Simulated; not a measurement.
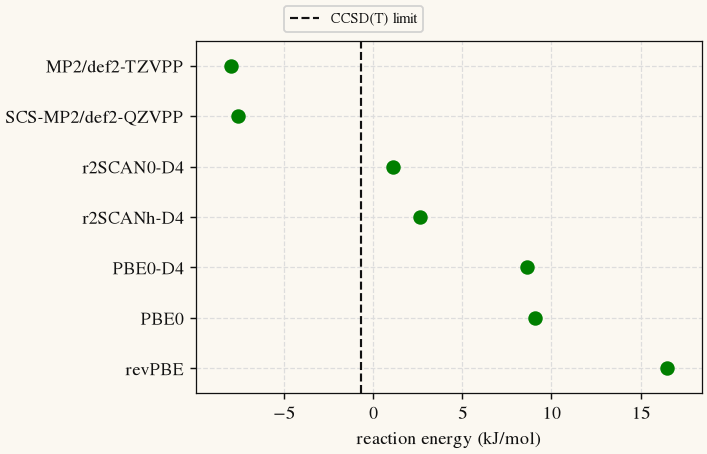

Electronic reaction energy of AlGeSiH₆F (F[SiH]([AlH2])[GeH3]) + CH₄ (C) → CH₇FGeSi (C[SiH](F)[GeH3]) + AlH₃ ([AlH3]) (SMILES in brackets) at several levels (functionals in def2-TZVPP unless a basis is named), isolated molecules at PBE0-D4 triple-zeta geometries, minima by their frequencies, no zero-point or thermal terms. The line is frozen-core CCSD(T) at the basis limit (MP2 extrapolated from triple and quadruple zeta, plus CCSD(T) less MP2 in a smaller set). No dispersion term is added to PBE0 and revPBE. The distance of MP2/def2-TZVPP and SCS-MP2/def2-QZVPP to the limit includes basis error.

### What do zero-point energy and temperature add?

Zero-point change −7.6 kJ/mol; at 298.15 K and 1 bar the CCSD(T) limit plus thermal terms gives an enthalpy of reaction of −10.6 and a free energy of −8.4 kJ/mol (harmonic PBE0-D4 modes, ideal gas).

### Which level comes closest to the line (CCSD(T) limit), and which misses most?

Closest r2SCAN0-D4 (1.1 kJ/mol), against −0.7 kJ/mol; farthest revPBE (16.5 kJ/mol).

Note: no scalar relativity up to krypton; outer-core shells are correlated without core-valence functions, which makes the correlated values less sure.
